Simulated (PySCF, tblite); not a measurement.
# C₄H₁₃ClGaN: geometry, infrared bands and NMR shifts

What infrared bands and NMR shifts should C₄H₁₃ClGaN (`C[C](C)(C)[Ga@@H-]([NH3+])[Cl]`) show?

The runs use tblite 0.8.0 and PySCF 2.14.0, with density-fitted response routines of our own; the level of theory stands in each step. All values are computed, except where a source is named. Atoms count from 0, in the outputs and in this text.

### Step 1. The starting structure

20 atoms, charge 0, multiplicity 1; geometry from: force field or distance geometry start.

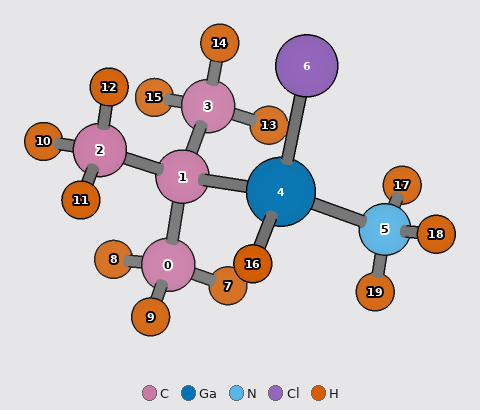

The starting geometry (carbon pink, gallium blue, nitrogen blue, chlorine purple, hydrogen orange), atoms numbered.

### Step 2. Optimising the geometry with GFN2-xTB

What the job is given:

```
{"job": {"kind": "relax", "xc": "GFN2-xTB", "basis": "xTB"}, "charge": 0, "multiplicity": 1}
C     -0.325000     0.057300     1.669500
C     -0.632300    -0.038700     0.157200
C     -1.937700     0.667000    -0.157300
C     -0.708500    -1.510200    -0.262700
Ga     0.869600     0.859100    -0.849600
N      2.539300     0.042800    -0.429700
Cl     0.510200     0.692200    -3.027300
H      0.626200    -0.448500     1.922500
H     -1.143200    -0.415500     2.261800
H     -0.252800     1.123400     1.982600
H     -2.794000     0.201900     0.389600
H     -1.894600     1.739800     0.127200
H     -2.168800     0.611200    -1.238700
H      0.249700    -2.041900    -0.030100
H     -0.905900    -1.593400    -1.342700
H     -1.530700    -2.033100     0.301700
H      0.921200     2.420200    -0.445000
H      2.505500    -0.984500    -0.635600
H      3.304400     0.481600    -0.989100
H      2.762100     0.180100     0.592500
```

Launch:

```
$ OMP_NUM_THREADS=1 python probes_run.py task.json out
```

This one command runs all jobs of the session in turn.

The log of the run:

```text
step      E/eV     max force
  0    -650.29974    3.080
  1    -650.56837    2.242
  2    -650.73065    1.188
  3    -650.78984    0.636
  4    -650.83235    0.537
  5    -650.85301    0.483
  6    -650.87159    0.296
  7    -650.88296    0.292
  8    -650.89035    0.275
  9    -650.89484    0.193
 10    -650.90009    0.195
 11    -650.90617    0.184
 12    -650.91155    0.208
 13    -650.91563    0.222
 14    -650.91972    0.178
 15    -650.92444    0.172
 16    -650.92915    0.189
 17    -650.93300    0.185
 18    -650.93541    0.149
 19    -650.93673    0.084
 20    -650.93760    0.088
 21    -650.93831    0.078
 22    -650.93910    0.091
 23    -650.94020    0.088
 24    -650.94168    0.140
 25    -650.94322    0.125
 26    -650.94441    0.062
 27    -650.94520    0.073
 28    -650.94586    0.068
 29    -650.94651    0.070
 30    -650.94711    0.074
 31    -650.94772    0.093
 32    -650.94843    0.093
 33    -650.94920    0.120
 34    -650.94985    0.091
 35    -650.95032    0.049
 36    -650.95074    0.069
 37    -650.95116    0.065
 38    -650.95150    0.050
 39    -650.95172    0.026
 40    -650.95187    0.028
 41    -650.95200    0.032
 42    -650.95210    0.028
 43    -650.95215    0.018
 44    -650.95219    0.014
 45    -650.95222    0.018
 46    -650.95227    0.025
 47    -650.95232    0.029
 48    -650.95237    0.025
 49    -650.95242    0.014
 50    -650.95245    0.013
 51    -650.95246    0.011
 52    -650.95248    0.011
 53    -650.95250    0.020
 54    -650.95255    0.034
 55    -650.95263    0.041
 56    -650.95271    0.032
 57    -650.95277    0.019
 58    -650.95281    0.015
 59    -650.95285    0.027
 60    -650.95289    0.030
 61    -650.95293    0.020
 62    -650.95296    0.010
```

Step by step: (not every step is listed)

```
step  energy from step 0 (eV)  largest force (eV/Å)
   0                   0.0000                3.0799
   1                  -0.2686                2.2419
   2                  -0.4309                1.1877
   3                  -0.4901                0.6362
   4                  -0.5326                0.5370
   5                  -0.5533                0.4832
   6                  -0.5718                0.2957
   7                  -0.5832                0.2919
   8                  -0.5906                0.2746
  12                  -0.6118                0.2076
  16                  -0.6294                0.1885
  20                  -0.6379                0.0877
  24                  -0.6419                0.1404
  28                  -0.6461                0.0676
  32                  -0.6487                0.0927
  36                  -0.6510                0.0688
  40                  -0.6521                0.0284
  44                  -0.6524                0.0143
  48                  -0.6526                0.0247
  52                  -0.6527                0.0110
  56                  -0.6530                0.0316
  57                  -0.6530                0.0186
  58                  -0.6531                0.0150
  59                  -0.6531                0.0266
  60                  -0.6531                0.0303
  61                  -0.6532                0.0204
  62                  -0.6532                0.0100
```

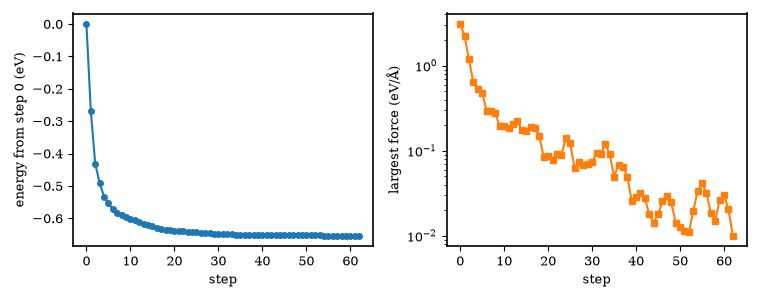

Energy and force, step by step.

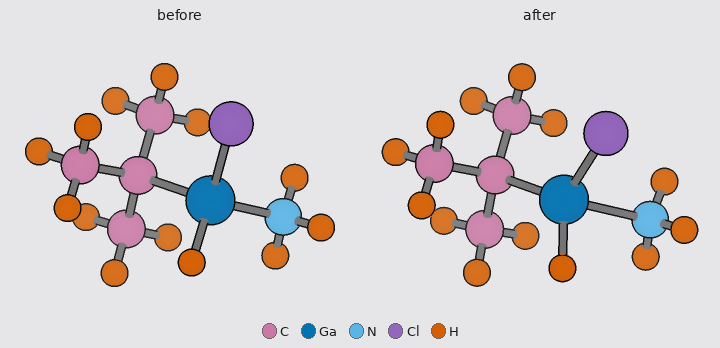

The geometry before (left) and after (right).

Close pairs (by a distance rule), those that changed most:

```csv
bond,before (Å),after (Å),change (Å)
Ga4–N5,1.905,2.259,+0.353
Ga4–Cl6,2.213,2.107,-0.106
C1–Ga4,2.019,2.073,+0.054
N5–H19,1.055,1.017,-0.038
C3–H15,1.126,1.092,-0.034
N5–H17,1.048,1.018,-0.030
Ga4–H16,1.614,1.584,-0.030
C3–H13,1.120,1.092,-0.028
```

The final coordinates are the input of the step that follows.

### Step 3. Harmonic vibrations with GFN2-xTB

What the job is given:

```
{"job": {"kind": "ir", "xc": "GFN2-xTB", "basis": "xTB"}, "charge": 0, "multiplicity": 1}
C     -0.375201     0.086045     1.646202
C     -0.711290    -0.045604     0.159927
C     -2.075598     0.604577    -0.097036
C     -0.780588    -1.520493    -0.234793
Ga     0.702096     0.989360    -0.948427
N      2.681890     0.027685    -0.441715
Cl     0.858264     0.776881    -3.039284
H      0.542567    -0.453784     1.886329
H     -1.179184    -0.316697     2.264989
H     -0.233601     1.136793     1.906564
H     -2.857940     0.123892     0.495312
H     -2.042681     1.665094     0.167198
H     -2.341908     0.524644    -1.154109
H      0.158279    -2.028467    -0.003825
H     -0.966428    -1.616931    -1.306469
H     -1.583575    -2.032801     0.298691
H      1.165366     2.409558    -0.423124
H      2.708953    -0.958638    -0.692292
H      3.366198     0.513957    -1.018943
H      2.959232     0.125607     0.531770
```

The log of the run:

```text
mode    cm-1     km/mol
  1      17.1      3.97
  2      67.7      4.53
  3      76.0      2.86
  4      83.9      1.90
  5      96.9      4.09
  6     157.3      1.00
  7     185.0      2.83
  8     217.4      0.09
  9     239.0      0.84
 10     244.2     16.11
 11     254.6     21.00
 12     274.0      1.56
 13     329.5     33.34
 14     349.1     19.21
 15     374.6     13.04
 16     375.2     28.02
 17     397.4     83.40
 18     507.7     31.91
 19     520.1    130.90
 20     559.8    363.11
 21     846.4      3.35
 22     956.4      0.03
 23     963.5      0.91
 24     966.3      0.58
 25    1020.7      3.24
 26    1022.9      3.15
 27    1187.9     70.03
 28    1200.4    246.24
 29    1209.3      2.69
 30    1221.0      1.84
 31    1395.7      2.06
 32    1397.7      2.50
 33    1416.9      0.36
 34    1482.7      2.68
 35    1483.7      2.35
 36    1485.9     22.03
 37    1488.3      1.23
 38    1492.1     25.49
 39    1500.0     19.19
 40    1501.7      2.15
 41    1502.1      5.29
 42    1536.9    535.27
 43    2952.6     28.72
 44    2956.7     34.05
 45    2963.9      6.06
 46    2965.7     23.00
 47    2967.8     11.00
 48    2971.9    166.48
 49    2973.9     84.74
 50    2980.8     52.34
 51    2982.3     47.61
 52    3355.5     39.89
 53    3373.3     14.04
 54    3393.3      8.48
```

Hardware: 1 thread of Arm Neoverse N1, shared host.

The strongest bands and the atoms that carry them (share of the mass-weighted mode):

| cm⁻¹ | km/mol | atoms |
| --- | --- | --- |
| 397 | 83.4 | H18 33 %, H19 17 % |
| 520 | 130.9 | H16 61 % |
| 560 | 363.1 | H16 91 % |
| 1188 | 70.0 | C1 32 % |
| 1200 | 246.2 | H18 25 %, H17 24 %, H19 24 %, N5 14 % |
| 1537 | 535.3 | H16 93 % |
| 2972 | 166.5 | H7 37 %, H8 29 %, H15 14 % |
| 2974 | 84.7 | H9 45 %, H14 21 % |

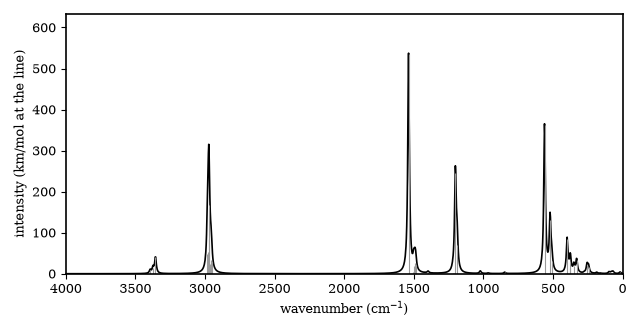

The infrared spectrum from these modes, unscaled. Lines are broadened to a width of 14 cm⁻¹ (Lorentzian).

### Step 4. NMR shieldings: PBE0/pcSseg-1

Same as in step 3 but for these lines:

```diff
@@ -1,2 +1,2 @@
-{"job": {"kind": "ir", "xc": "GFN2-xTB", "basis": "xTB"}, "charge": 0, "multiplicity": 1}
+{"job": {"kind": "nmr", "xc": "PBE0", "basis": "pcSseg-1"}, "charge": 0, "multiplicity": 1}
 C     -0.375201     0.086045     1.646202
```

Level: GIAO PBE0/pcSseg-1 NMR shielding, non-relativistic, gas phase.

The log of the run:

```text
coarse grid: 71712 points
cycle   1  E = -2599.0913927885  dE = -2.396e-01  |g| = 1.058e+00  |ddm| = 3.829e+00
cycle   2  E = -2599.0187329743  dE =  7.266e-02  |g| = 1.259e+00  |ddm| = 1.464e+00
cycle   3  E = -2599.2206244729  dE = -2.019e-01  |g| = 1.053e-01  |ddm| = 9.184e-01
cycle   4  E = -2599.2224337214  dE = -1.809e-03  |g| = 4.634e-02  |ddm| = 1.436e-01
cycle   5  E = -2599.2229249093  dE = -4.912e-04  |g| = 9.248e-03  |ddm| = 4.810e-02
cycle   6  E = -2599.2229451813  dE = -2.027e-05  |g| = 2.481e-03  |ddm| = 1.274e-02
cycle   7  E = -2599.2229465143  dE = -1.333e-06  |g| = 5.993e-04  |ddm| = 2.833e-03
final grid: 150696 points
cycle   8  E = -2599.2229585680  dE = -4.877e-08  |g| = 7.268e-04  |ddm| = 2.513e-03
cycle   9  E = -2599.2229584953  dE =  7.263e-08  |g| = 8.944e-04  |ddm| = 1.535e-03
cycle  10  E = -2599.2229586966  dE = -2.013e-07  |g| = 9.330e-05  |ddm| = 8.818e-04
cycle  11  E = -2599.2229586985  dE = -1.911e-09  |g| = 8.879e-06  |ddm| = 8.749e-05
cycle  12  E = -2599.2229586985  dE = -1.774e-11  |g| = 2.599e-06  |ddm| = 1.210e-05
converged SCF energy = -2599.2229586985

GIAO shielding tensors (ppm)
atom      isotropic    diamagn.    paramagn.     s11        s22        s33       span
  0 C      155.384     248.995     -93.611    137.532    143.450    185.171     47.639
  1 C      156.313     247.402     -91.089    148.616    154.441    165.880     17.264
  2 C      157.277     247.698     -90.421    138.808    147.610    185.413     46.605
  3 C      156.321     248.297     -91.976    140.198    144.342    184.422     44.224
  4 Ga    1436.025    2639.608   -1203.583   1272.837   1467.005   1568.233    295.396
  5 N      234.885     316.820     -81.934    224.199    231.205    249.251     25.052
  6 Cl    1008.363    1150.481    -142.118    914.674   1022.516   1087.900    173.226
  7 H       30.825      33.069      -2.244     25.887     29.879     36.710     10.823
  8 H       30.807      31.775      -0.968     27.221     28.031     37.170      9.948
  9 H       30.101      31.973      -1.873     25.668     28.367     36.268     10.600
 10 H       30.979      30.911       0.068     27.442     28.043     37.451     10.009
 11 H       30.275      30.814      -0.539     25.666     28.426     36.733     11.068
 12 H       30.177      30.787      -0.610     24.897     29.420     36.214     11.317
 13 H       30.744      32.732      -1.989     26.030     29.740     36.461     10.431
 14 H       29.907      31.668      -1.761     24.855     29.456     35.411     10.556
 15 H       30.799      31.653      -0.854     27.191     27.966     37.241     10.049
 16 H       26.610      29.510      -2.899     21.030     21.172     37.630     16.600
 17 H       29.839      30.551      -0.711     23.986     26.748     38.784     14.798
 18 H       29.841      28.197       1.645     23.105     26.879     39.540     16.434
 19 H       29.889      30.520      -0.631     22.777     26.319     40.571     17.794
```

It took 81 s on 1 thread of Arm Neoverse N1, shared host; peak memory 0.9 GiB.

The references, computed at this level on geometries of the same kind, shield at (ppm): ¹H TMS 31.72, ¹³C TMS 186.9, ¹⁵N NH3 267.7, ³⁵Cl HCl 950. Their shielding less the atom's gives the shift. The references are single molecules in the gas phase, so shifts against H2O, NH3, PH3, H3PO4 or CFCl3 are not on the usual liquid scales and can be off by tens of ppm. Atoms listed in one row are averaged.

```
                          atoms                                     environment  σ (ppm)  δ (ppm)
                             C1       fully substituted sp3 carbon bonded to Ga    156.3     30.6
                     C0, C2, C3                                   methyl carbon    156.3     30.6
                            H16             hydrogen on a Ga bonded to C, Cl, N    26.61     5.11
                  H17, H18, H19  hydrogen on a donor nitrogen of a Lewis adduct    29.86     1.86
H7, H8, H9, H10, H11 and 4 more                     hydrogen on a methyl carbon    30.51     1.20
                            Ga4                        Ga bonded to C, Cl, N, H     1436        –
                             N5                donor nitrogen of a Lewis adduct    234.9     32.8
                            Cl6                           chlorine bonded to Ga     1008      -59
```

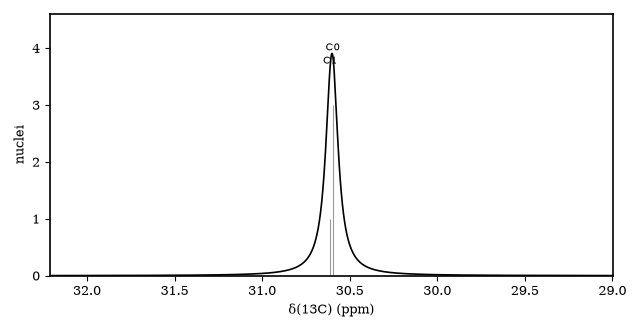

¹³C lines at the computed shifts, without couplings. Lines are broadened to a width of 0.08 ppm (Lorentzian).

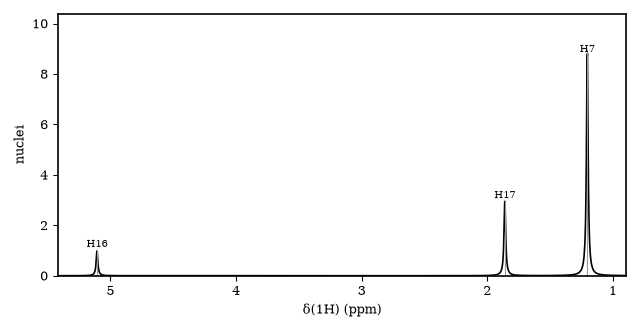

¹H lines at the computed shifts, without couplings. Lines are broadened to a width of 0.02 ppm (Lorentzian).

Charges from the same density, by scheme (e):

| atoms | Mulliken | IAO | Hirshfeld | ESP fit |
| --- | --- | --- | --- | --- |
| C0, C2, C3 | -0.16 | -0.40 | -0.13 | -0.48 |
| C1 | -0.85 | -0.19 | -0.07 | 0.52 |
| Ga4 | 0.81 | 0.53 | 0.34 | 0.41 |
| N5 | -0.49 | -0.59 | -0.18 | -0.68 |
| Cl6 | -0.45 | -0.36 | -0.26 | -0.35 |

Mulliken charges:

C0 -0.16; C1 -0.85; C2 -0.17; C3 -0.16; Ga4 0.81; N5 -0.49; Cl6 -0.45; H7 0.08; H8 0.10; H9 0.12; H10 0.10; H11 0.11; H12 0.12; H13 0.08; H14 0.12; H15 0.10; H16 -0.12; H17 0.22; H18 0.23; H19 0.22

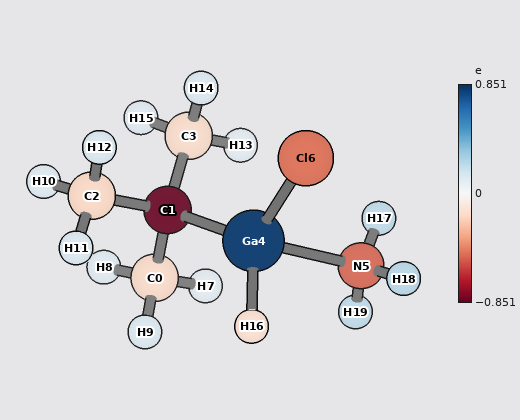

Mulliken charges, as colours on the atoms.

Mayer bond orders: C0–C1 1.00, C1–C2 1.01, C1–C3 1.01, C1–Ga4 0.72, Ga4–N5 0.28, Ga4–Cl6 0.85.

### Step 5. Outcome

| quantity | value |
| --- | --- |
| strongest single infrared mode (GFN2-xTB) | 1537 cm⁻¹, 535 km/mol |
| zero-point energy (GFN2-xTB) | 100.7 kcal/mol |
| ¹³C shifts against TMS (PBE0/pcSseg-1, means over atoms taken as alike) | 30.6, 30.6 ppm |
| ¹H shifts against TMS (PBE0/pcSseg-1, means over atoms taken as alike) | 5.11, 1.86, 1.20 ppm |
| ¹⁵N shifts against NH3 (PBE0/pcSseg-1) | 32.8 ppm |
| ³⁵Cl shifts against HCl (PBE0/pcSseg-1) | -59 ppm |
| shieldings of Ga (PBE0/pcSseg-1) | Ga4 1436.0 ppm |

**Reading.** Over 62 steps the energy fell by 0.653 eV; of the close pairs, Ga4–N5 changed most, 1.905 to 2.259 Å. No mode is imaginary among the 54: a minimum at this level. The strongest single mode, at 1537 cm⁻¹, moves mainly H16. GFN2-xTB is a fitted tight-binding method: band positions and strengths are rough. Its intensities can rank the bands wrongly. At PBE0/pcSseg-1: The widest tensor belongs to Ga4: span 295 ppm, with a paramagnetic part of -1204 ppm. Spin-orbit coupling is left out, which matters for shieldings and couplings at and beside the heavy atoms.
